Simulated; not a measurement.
**BH3SClO (charge +1): nudged elastic band**

BH3SClO, charge +1, computed with RKS BLYP/def2-SVP.

It belongs to a series of runs on one base structure; here: band between the two ends. Figures and captions count atoms from 1; the log counts them from 0 in places.

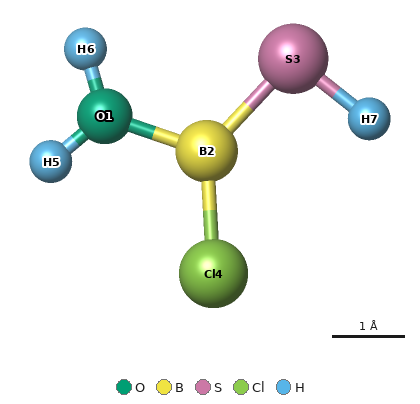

Figure 1. The starting structure (ball-and-stick view, seen at a tilt; atoms are numbered from 1 in the order of the input).

The input:
```yaml
crystal:
  periodic: [false, false, false]
  atoms:
    - { symbol: O, position_ang: [-0.750012, 0.943571, -0.076363] }
    - { symbol: B, position_ang: [0.020492, -0.359163, 0.004936] }
    - { symbol: S, position_ang: [1.777441, -0.147782, 0.1814] }
    - { symbol: Cl, position_ang: [-1.011033, -1.741148, -0.094615] }
    - { symbol: H, position_ang: [-1.733184, 0.945294, -0.179505] }
    - { symbol: H, position_ang: [-0.347616, 1.845398, -0.046117] }
    - { symbol: H, position_ang: [2.043913, -1.48617, 0.210265] }
total_charge: 1
basis:
  gaussian: { orbitals: def2-SVP }
hamiltonian:
  xc: blyp
neb:
  order_check: false
  images: 7
  f_tol: 0.03
  max_iterations: 60
  final_atoms:
    - { symbol: O, position_ang: [-1.21735181, 0.83125165, -0.05900434] }
    - { symbol: B, position_ang: [-0.53485065, -0.2942616, 0.08351883] }
    - { symbol: S, position_ang: [1.34966017, 0.10928815, 0.62846463] }
    - { symbol: Cl, position_ang: [-0.95726044, -1.96383847, -0.02717375] }
    - { symbol: H, position_ang: [-2.17721026, 0.77904369, -0.26264654] }
    - { symbol: H, position_ang: [1.53444664, 1.25133846, -0.11013726] }
    - { symbol: H, position_ang: [2.00256735, -0.71282189, -0.25302056] }
  initial_path:
    images:
      - { positions_ang: [[-0.750012, 0.943571, -0.076363], [0.020492, -0.359163, 0.004936], [1.777441, -0.147782, 0.1814], [-1.011033, -1.741148, -0.094615], [-1.733184, 0.945294, -0.179505], [-0.347616, 1.845398, -0.046117], [2.043913, -1.48617, 0.210265]] }
      - { positions_ang: [[-0.81584664, 0.93607902, -0.05955533], [-0.02512982, -0.3457916, 0.00529708], [1.72299442, -0.09339788, 0.1742591], [-1.0207353, -1.74203879, -0.09465136], [-1.78713502, 0.91737376, -0.20148237], [-0.11728933, 1.73382419, -0.02830808], [2.04314269, -1.4060487, 0.20444195]] }
      - { positions_ang: [[-0.88168128, 0.92858705, -0.04274765], [-0.07075164, -0.3324202, 0.00565817], [1.66854784, -0.03901377, 0.16711821], [-1.0304376, -1.74292959, -0.09468772], [-1.84108605, 0.88945352, -0.22345974], [0.11303734, 1.62225038, -0.01049917], [2.04237238, -1.32592739, 0.19861891]] }
      - { positions_ang: [[-0.94751591, 0.92109507, -0.02593998], [-0.11637347, -0.3190488, 0.00601925], [1.61410127, 0.01537035, 0.15997731], [-1.0401399, -1.74382038, -0.09472408], [-1.89503707, 0.86153329, -0.24543712], [0.34336401, 1.51067657, 0.00730975], [2.04160207, -1.24580609, 0.19279586]] }
      - { positions_ang: [[-1.01335055, 0.9136031, -0.00913231], [-0.16199529, -0.3056774, 0.00638034], [1.55965469, 0.06975447, 0.15283642], [-1.0498422, -1.74471118, -0.09476044], [-1.94898809, 0.83361305, -0.26741449], [0.57369068, 1.39910276, 0.02511867], [2.04083176, -1.16568479, 0.18697281]] }
      - { positions_ang: [[-1.06435087, 0.89301523, -0.02160032], [-0.25520913, -0.30282345, 0.02566496], [1.50715606, 0.07963789, 0.27174347], [-1.02669676, -1.799493, -0.07786377], [-2.00604363, 0.81997071, -0.2662225], [0.81387967, 1.36216168, -0.00869531], [2.03126566, -1.05246906, 0.07697447]] }
      - { positions_ang: [[-1.11535118, 0.87242737, -0.03406833], [-0.34842297, -0.2999695, 0.04494958], [1.45465743, 0.08952131, 0.39065052], [-1.00355132, -1.85427482, -0.0609671], [-2.06309917, 0.80632837, -0.26503051], [1.05406866, 1.32522061, -0.04250929], [2.02169955, -0.93925334, -0.03302387]] }
      - { positions_ang: [[-1.1663515, 0.85183951, -0.04653634], [-0.44163681, -0.29711555, 0.06423421], [1.4021588, 0.09940473, 0.50955757], [-0.98040588, -1.90905664, -0.04407043], [-2.12015472, 0.79268603, -0.26383853], [1.29425765, 1.28827954, -0.07632328], [2.01213345, -0.82603761, -0.14302222]] }
      - { positions_ang: [[-1.21735181, 0.83125165, -0.05900434], [-0.53485065, -0.2942616, 0.08351883], [1.34966017, 0.10928815, 0.62846463], [-0.95726044, -1.96383847, -0.02717375], [-2.17721026, 0.77904369, -0.26264654], [1.53444664, 1.25133846, -0.11013726], [2.00256735, -0.71282189, -0.25302056]] }
```

Machine: 1 thread of Arm Neoverse V2, 24 GiB of memory available, shared host.

Command:
```bash
dft run input.yaml --threads 1 --pin off --max-ram 2048MiB --backend cpu --events-out ev --progress --plain --runs-dir out
```

Log:
```
Engine: dft, aarch64-unknown-linux-gnu
Functional definition: BLYP
  parameter beta = 0.0042
  parameter a = 0.04918
  parameter b = 0.132
  parameter c = 0.2533
  parameter d = 0.349
  exchange = b88_x(beta = beta)
  correlation = lyp_c(a = a, b = b, c = c, d = d)
871 factors; their error is unknown
mean field evaluation 1: about -26104.9493 eV, gradient 7.2e1 eV
mean field evaluation 2: about -26080.4648 eV, gradient 1.3e2 eV
mean field evaluation 4: about -26114.5878 eV, gradient 4.9e0 eV
mean field evaluation 8: about -26114.6473 eV, gradient 1.2e-1 eV
mean field evaluation 16: about -26114.6058 eV, gradient 3.5e-5 eV
mean field -26114.60580447 eV, -959.6940621985 hartree, gradient 3.5e-5 eV, S^2 0.000000; 0 other end points of the search recorded, 0 dependent functions left out
the calculation of the forces begins
reference -26114.60607862 eV, -959.6940722735 hartree; 24, 24 occupied and 55, 55 virtual orbitals, 871 factors
871 factors; their error is unknown
mean field evaluation 32: about -26115.0316 eV, gradient 9.3e-4 eV
mean field -26115.03156677 eV, -959.7097086746 hartree, gradient 3.3e-5 eV, S^2 0.000000; 0 other end points of the search recorded, 0 dependent functions left out
[... from here on the field's lines of each further geometry are left out, up to the last ...]
NEB iter   1: max|band force component| = 5.324e0 eV/Å  barrier→ = 3.1398 eV  barrier← = 3.5656 eV  Δτ_max = 0.2000 Å  (248 SCF iters)
NEB iter   2: max|band force component| = 2.449e0 eV/Å  barrier→ = 2.0015 eV  barrier← = 2.4273 eV  Δτ_max = 0.2000 Å  (217 SCF iters)
NEB iter   3: max|band force component| = 4.256e0 eV/Å  barrier→ = 1.4937 eV  barrier← = 1.9195 eV  Δτ_max = 0.1011 Å  (221 SCF iters)
NEB iter   4: max|band force component| = 1.115e0 eV/Å  barrier→ = 1.2181 eV  barrier← = 1.6439 eV  Δτ_max = 0.2000 Å  (202 SCF iters)
NEB iter   5: max|band force component| = 1.150e0 eV/Å  barrier→ = 0.9996 eV  barrier← = 1.4253 eV  Δτ_max = 0.0948 Å  (209 SCF iters)
NEB iter   6: max|band force component| = 7.766e-1 eV/Å  barrier→ = 0.9130 eV  barrier← = 1.3388 eV  CI = image 4  Δτ_max = 0.1007 Å  (193 SCF iters)
NEB iter   7: max|band force component| = 4.306e-1 eV/Å  barrier→ = 0.9254 eV  barrier← = 1.3512 eV  CI = image 4  Δτ_max = 0.0802 Å  (192 SCF iters)
NEB iter   8: max|band force component| = 1.782e-1 eV/Å  barrier→ = 0.9106 eV  barrier← = 1.3364 eV  CI = image 4  Δτ_max = 0.0417 Å  (189 SCF iters)
NEB iter   9: max|band force component| = 1.182e-1 eV/Å  barrier→ = 0.9076 eV  barrier← = 1.3334 eV  CI = image 4  Δτ_max = 0.0577 Å  (186 SCF iters)
NEB iter  10: max|band force component| = 1.497e-1 eV/Å  barrier→ = 0.9064 eV  barrier← = 1.3321 eV  CI = image 4  Δτ_max = 0.0162 Å  (185 SCF iters)
NEB iter  11: max|band force component| = 1.047e-1 eV/Å  barrier→ = 0.9057 eV  barrier← = 1.3315 eV  CI = image 4  Δτ_max = 0.0111 Å  (183 SCF iters)
the calculation of the forces begins
reference -26115.02101436 eV, -959.7093208807 hartree; 24, 24 occupied and 55, 55 virtual orbitals, 871 factors
871 factors; their error is unknown
mean field evaluation 768: about -26103.2185 eV, gradient 7.5e1 eV
mean field -26113.70012930 eV, -959.6607792502 hartree, gradient 1.1e-5 eV, S^2 0.000000; 1 other end points of the search recorded, 0 dependent functions left out
the calculation of the forces begins
reference -26113.70040434 eV, -959.6607893575 hartree; 24, 24 occupied and 55, 55 virtual orbitals, 871 factors
NEB iter  12: max|band force component| = 2.799e-2 eV/Å  barrier→ = 0.9057 eV  barrier← = 1.3314 eV  CI = image 4  Δτ_max = 0.0000 Å  (369 SCF iters)
```

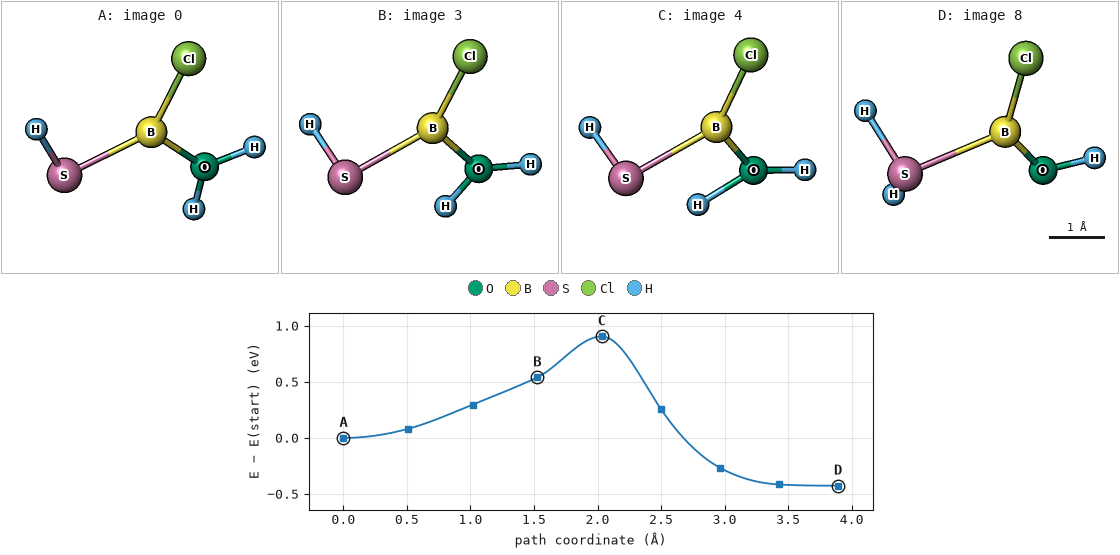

Figure 2. Images of the last band (counted from 0; ball-and-stick, seen at a tilt) above the energy along the path; the line is a cubic interpolation that uses the forces. The highest image is number 4, 0.906 eV above the start and 1.331 eV above the end (the climbing image); the end lies 0.426 eV below the start. The path is 3.89 Å long. The band converged in 12 iterations.

```
Total energy: -26113.70040434 eV, -959.6607893575 hartree
Atom 0 at    -0.720512     0.793442    -0.194141 Å, force     0.006070     0.006882     0.004922 eV/Å
Atom 1 at    -0.321682    -0.527101     0.162710 Å, force    -0.006592     0.009057    -0.005974 eV/Å
Atom 2 at     1.439848    -0.098937     0.754893 Å, force     0.001351    -0.002855     0.000928 eV/Å
Atom 3 at    -1.262812    -1.939195     0.072062 Å, force     0.001004    -0.003175     0.002136 eV/Å
Atom 4 at    -1.595832     1.152033    -0.493455 Å, force     0.000621    -0.007251    -0.001212 eV/Å
Atom 5 at     0.391278     1.182604     0.069896 Å, force    -0.002252    -0.003741    -0.000692 eV/Å
Atom 6 at     2.069714    -0.562846    -0.371964 Å, force    -0.000201     0.001083    -0.000108 eV/Å
Dipole moment:    -0.079200     0.681654    -0.363649 e Å
this run last wrote the band of iteration 12 to [file]
```

The last band as extended XYZ (Å, eV, eV/Å):
```
7
Properties=species:S:1:pos:R:3:forces:R:3 image=0 energy=-26114.60580
O    -0.7500    0.9436   -0.0764   -0.0041   0.0114  -0.0014
B     0.0205   -0.3592    0.0049    0.0017  -0.0112  -0.0002
S     1.7774   -0.1478    0.1814   -0.0028   0.0029  -0.0007
Cl   -1.0110   -1.7411   -0.0946    0.0024   0.0011   0.0004
H    -1.7332    0.9453   -0.1795    0.0039   0.0006   0.0007
H    -0.3476    1.8454   -0.0461   -0.0023  -0.0022   0.0006
H     2.0439   -1.4862    0.2103    0.0011  -0.0027   0.0006
7
Properties=species:S:1:pos:R:3:forces:R:3 image=1 energy=-26114.52493
O    -0.7595    0.9250   -0.0027   -0.0019   0.0272   0.0412
B    -0.0386   -0.4054    0.1140    0.0355   0.0448  -0.0385
S     1.6958   -0.1466    0.4551    0.0495   0.0330  -0.1216
Cl   -1.0647   -1.7772   -0.0678    0.0552   0.0323  -0.0666
H    -1.7081    1.0044   -0.2706   -0.0285  -0.0465   0.0553
H    -0.2278    1.7410   -0.1719   -0.1012   0.0869  -0.0147
H     2.1029   -1.3412   -0.0561   -0.0086  -0.1776   0.1449
7
Properties=species:S:1:pos:R:3:forces:R:3 image=2 energy=-26114.30851
O    -0.7374    0.8711   -0.0769   -0.0247   0.0776   0.0705
B    -0.1054   -0.4755    0.1739    0.0769   0.0730  -0.0301
S     1.6123   -0.1979    0.6686    0.0576   0.0328  -0.0813
Cl   -1.1480   -1.8271   -0.0011    0.0780   0.0398  -0.0973
H    -1.6587    1.0790   -0.3740   -0.0669  -0.0846   0.0700
H    -0.0856    1.6151   -0.1396   -0.1534   0.1608  -0.0595
H     2.1227   -1.0647   -0.2508    0.0326  -0.2994   0.1278
7
Properties=species:S:1:pos:R:3:forces:R:3 image=3 energy=-26114.06616
O    -0.7008    0.8128   -0.1594    0.0280   0.0505   0.0378
B    -0.1869   -0.5405    0.1934    0.1529  -0.0131   0.0230
S     1.5278   -0.2374    0.7825    0.1203  -0.1757   0.0645
Cl   -1.2356   -1.8806    0.0533    0.0386   0.0647  -0.0521
H    -1.5865    1.1471   -0.4609   -0.0023  -0.0300   0.0328
H     0.0835    1.4347   -0.0542   -0.3798   0.3094  -0.1341
H     2.0985   -0.7360   -0.3548    0.0424  -0.2059   0.0281
7
Properties=species:S:1:pos:R:3:forces:R:3 image=4 energy=-26113.70013
O    -0.7205    0.7934   -0.1941    0.0061   0.0069   0.0049
B    -0.3217   -0.5271    0.1627   -0.0066   0.0091  -0.0060
S     1.4398   -0.0989    0.7549    0.0014  -0.0029   0.0009
Cl   -1.2628   -1.9392    0.0721    0.0010  -0.0032   0.0021
H    -1.5958    1.1520   -0.4935    0.0006  -0.0073  -0.0012
H     0.3913    1.1826    0.0699   -0.0023  -0.0037  -0.0007
H     2.0697   -0.5628   -0.3720   -0.0002   0.0011  -0.0001
7
Properties=species:S:1:pos:R:3:forces:R:3 image=5 energy=-26114.34609
O    -0.8389    0.7802   -0.1956   -0.3879  -0.0167  -0.0647
B    -0.4333   -0.4710    0.1329   -0.4524   0.2284  -0.1266
S     1.4085   -0.0315    0.7100   -0.1794   0.2082  -0.0637
Cl   -1.2248   -1.9822    0.0998    0.0581  -0.1123   0.0428
H    -1.7273    1.0655   -0.4827   -0.4145  -0.2731  -0.0920
H     0.7644    1.1319    0.1526    1.4352  -0.2070   0.3202
H     2.0513   -0.4929   -0.4169   -0.0591   0.1724  -0.0160
7
Properties=species:S:1:pos:R:3:forces:R:3 image=6 energy=-26114.87100
O    -0.9730    0.7907   -0.1947   -0.1708   0.0367  -0.0257
B    -0.5004   -0.4150    0.1144   -0.0965   0.0787  -0.0415
S     1.3914   -0.0481    0.6728   -0.0581  -0.0419   0.0001
Cl   -1.1689   -1.9961    0.1443    0.0429  -0.0061   0.0036
H    -1.9027    0.9373   -0.4624   -0.2159  -0.1604  -0.0299
H     1.1321    1.2121    0.1946    0.5292   0.1021   0.0912
H     2.0215   -0.4810   -0.4689   -0.0307  -0.0092   0.0023
7
Properties=species:S:1:pos:R:3:forces:R:3 image=7 energy=-26115.02074
O    -1.1318    0.8140   -0.1656   -0.0209   0.0111   0.0027
B    -0.5298   -0.3353    0.1021   -0.0187   0.0035  -0.0044
S     1.3729   -0.0013    0.6364   -0.0057   0.0062   0.0006
Cl   -1.0573   -1.9771    0.1339    0.0207   0.0123  -0.0130
H    -2.0868    0.8093   -0.3958   -0.0274  -0.0221   0.0054
H     1.4552    1.2743    0.1378    0.0566   0.0083  -0.0033
H     1.9776   -0.5838   -0.4489   -0.0045  -0.0194   0.0120
7
Properties=species:S:1:pos:R:3:forces:R:3 image=8 energy=-26115.03157
O    -1.2174    0.8313   -0.0590    0.0095  -0.0071   0.0019
B    -0.5349   -0.2943    0.0835   -0.0072   0.0059  -0.0018
S     1.3497    0.1093    0.6285    0.0062   0.0010   0.0020
Cl   -0.9573   -1.9638   -0.0272   -0.0004   0.0017   0.0003
H    -2.1772    0.7790   -0.2626   -0.0051  -0.0007  -0.0021
H     1.5344    1.2513   -0.1101   -0.0024  -0.0004   0.0008
H     2.0026   -0.7128   -0.2530   -0.0006  -0.0005  -0.0011
```

Results in brief:

| quantity | value |
| --- | --- |
| outcome | converged |
| highest image above the start | 0.906 eV |
| highest image above the end | 1.331 eV |
| wall time | 2.7 min |
| peak memory | 0.14 GiB |

Notes:

Whether the highest image is a saddle point, and of what order, was not checked.
